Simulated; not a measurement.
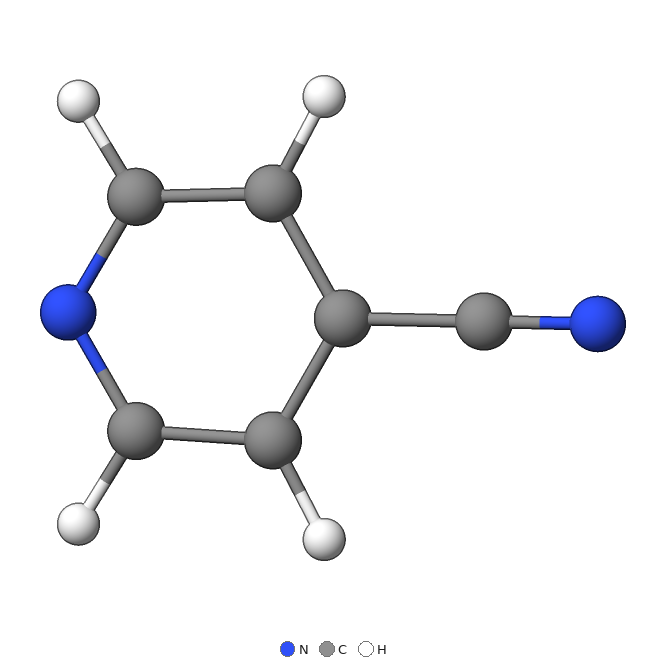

The picture shows the input geometry.

Input file:

```yaml
crystal:
  periodic: [false, false, false]
  atoms:
    - {symbol: N, position_ang: [1.713165, -1.002380, 2.785662]}
    - {symbol: C, position_ang: [1.136617, -0.665165, 1.848324]}
    - {symbol: C, position_ang: [0.421371, -0.246701, 0.685410]}
    - {symbol: C, position_ang: [0.306262, 1.104297, 0.373813]}
    - {symbol: C, position_ang: [-0.399035, 1.450929, -0.766840]}
    - {symbol: N, position_ang: [-0.970002, 0.567764, -1.577661]}
    - {symbol: C, position_ang: [-0.852591, -0.718384, -1.268715]}
    - {symbol: C, position_ang: [-0.172101, -1.182981, -0.155258]}
    - {symbol: H, position_ang: [0.755419, 1.859684, 1.005554]}
    - {symbol: H, position_ang: [-0.508882, 2.496034, -1.040379]}
    - {symbol: H, position_ang: [-1.327698, -1.421047, -1.946709]}
    - {symbol: H, position_ang: [-0.102513, -2.242052, 0.056810]}
basis:
  gaussian: {orbitals: "6-31G*"}
hamiltonian: {xc: {name: PBE}}
md: {timestep: 2 fs, n_steps: 20, ensemble: nvt_nose_hoover, temperature: 300, initial_velocities: maxwell_boltzmann, seed: 247}
```

Command:

```sh
dft run in.yaml --threads 2 --pin off --events-out ev --progress --plain --max-ram 22528MiB --backend cpu
```

What the program printed (its end):

```
mean field -9254.61635892 eV, -340.1008781861 hartree, gradient 2.2e-5 eV, S^2 0.000000; 1 other end points of the search recorded, 0 dependent functions left out
the calculation of the forces begins
reference -9254.61638382 eV, -340.1008791010 hartree; 27, 27 occupied and 101, 101 virtual orbitals, 1498 factors
md step    20: t =    40.00 fs  T =   200.5 K  F+E_penalty+E_count = -9254.61635892 eV  E_kin = 0.259117 eV  conserved = -9254.37132091 eV  (57 SCF iters)
Total energy: -9254.61638382 eV, -340.1008791010 hartree
Atom 0 at     1.717600    -0.941329     2.850882 Å, force     1.986803    -0.948268     3.336246 eV/Å
Atom 1 at     1.196087    -0.688125     1.865102 Å, force    -2.354820     0.948637    -3.513663 eV/Å
Atom 2 at     0.426050    -0.304812     0.707190 Å, force     0.339811     0.159584    -0.446628 eV/Å
Atom 3 at     0.293979     1.043843     0.358004 Å, force     0.466353     0.064848     0.944471 eV/Å
Atom 4 at    -0.401023     1.467832    -0.751910 Å, force    -0.113053    -0.185034    -0.860823 eV/Å
Atom 5 at    -0.996666     0.622498    -1.630127 Å, force    -0.074888    -0.933844     0.758763 eV/Å
Atom 6 at    -0.903361    -0.704420    -1.293532 Å, force     0.802175     0.885405     0.523403 eV/Å
Atom 7 at    -0.154602    -1.200805    -0.182476 Å, force    -0.908311    -0.194343    -0.741085 eV/Å
Atom 8 at     0.800354     1.730860     0.997328 Å, force     0.291476     1.000041     0.503701 eV/Å
Atom 9 at    -0.415306     2.540762    -0.977223 Å, force    -0.187306    -0.031187    -0.155951 eV/Å
Atom 10 at    -1.411608    -1.398065    -1.957073 Å, force    -0.080775    -0.212048    -0.231168 eV/Å
Atom 11 at    -0.046094    -2.258926     0.006087 Å, force    -0.167466    -0.553791    -0.117267 eV/Å
Dipole moment:    -0.168195     0.059595    -0.317972 e Å
```

Self-consistency was reached.

Cost: the calculation behind this (12 atoms in its input) took 63 s (wall time) on 2 threads of AMD EPYC 7R13. The host was shared, so the time is rough. The program was a development build.
